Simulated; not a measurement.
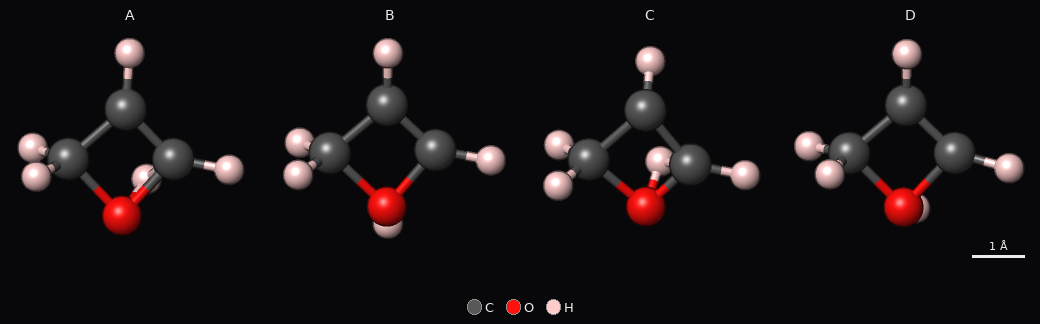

4 geometries from one relaxation of C3H5O (charge +1), in shuffled order. A ball-and-stick model, seen face on.



Theory: RKS PBE-D4/def2-SVP. (force threshold 0.03 eV/Å; at most 250 steps)

Put them in the order of the run, from the start to the converged end.

C, A, D, B. They are steps 0, 3, 7, 16, at +490.8 kJ/mol, +170.4 kJ/mol, +27.6 kJ/mol relative to the last. The energy falls by 490.8 kJ/mol in 15 accepted moves (16 points after the start). Largest force component: 11 eV/Å at the start, 0.0029 eV/Å at the end. The line search rejected the trial step at point 10 of the run, counted from 0. The atom that moves furthest after the best rigid fit is an H atom (1.31 Å). By element the largest moves are H 1.31 Å, C 0.30 Å, O 0.05 Å. Among the contacts that change: C–H 1.060 → 2.125 Å, C–O 1.260 → 1.489 Å, C–C 1.464 → 1.336 Å, C–O 1.508 → 1.557 Å. Bonds break: C–H (1.06 → 2.12 Å). Among the angles between lasting bonds that change: C–O–H 53.9° → 116.3°, C–O–H 79.3° → 115.9°, C–C–H 114.6° → 134.2°.

Run time: the run behind this (9 atoms in its input) took 20 s of wall time on 2 threads of Arm Neoverse V1. Command: `dft run in.yaml --threads 2 --pin off --events-out ev --progress --plain --max-ram 4352MiB`. The host was shared, so the time is rough. The program was a development build.
